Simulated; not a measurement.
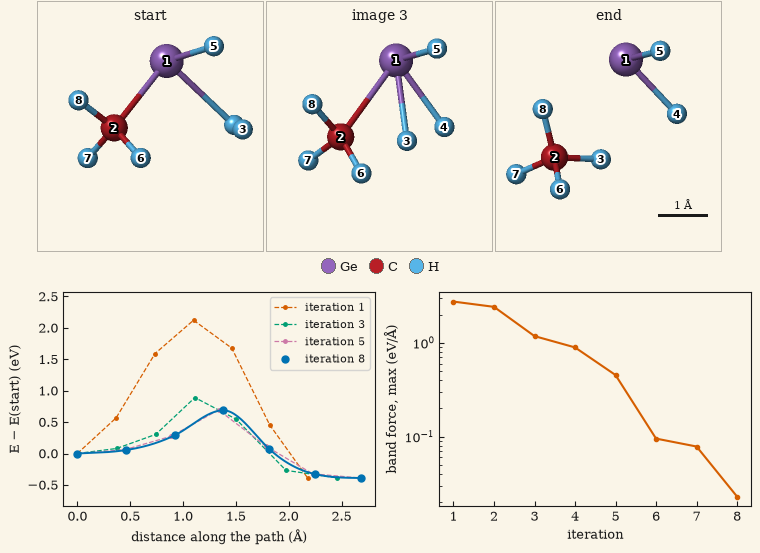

A nudged-elastic-band calculation for CH₆Ge. Images are numbered from 0 (start) to 6 (end). The plot follows the band through its iterations. A ball-and-stick model, seen at a tilt.

Level of theory: RKS PBE0-D4/def2-SVP. Settings: 5 movable images; climbing image.

Q: Judge this run.

A: The run is converged, with reservations. The band converged in 8 iterations. The largest component of the band force went from 2.8 to 0.023 eV/Å. The climbing image converged on the top of the path. Its curvatures weren't checked. The largest force component is 0.33 eV/Å at the start and 0.25 eV/Å at the end; unless such forces sit on atoms held in place, that end is no minimum, and the barrier measured from it can be far off. The first iteration put the highest image at 2.12 eV. The highest point, image 3, lies 0.69 eV above the start and 1.08 eV above the end; the end is at −0.39 eV relative to the start.

Cost: 72 s on 2 threads of Arm Neoverse V2, with other jobs on the host.
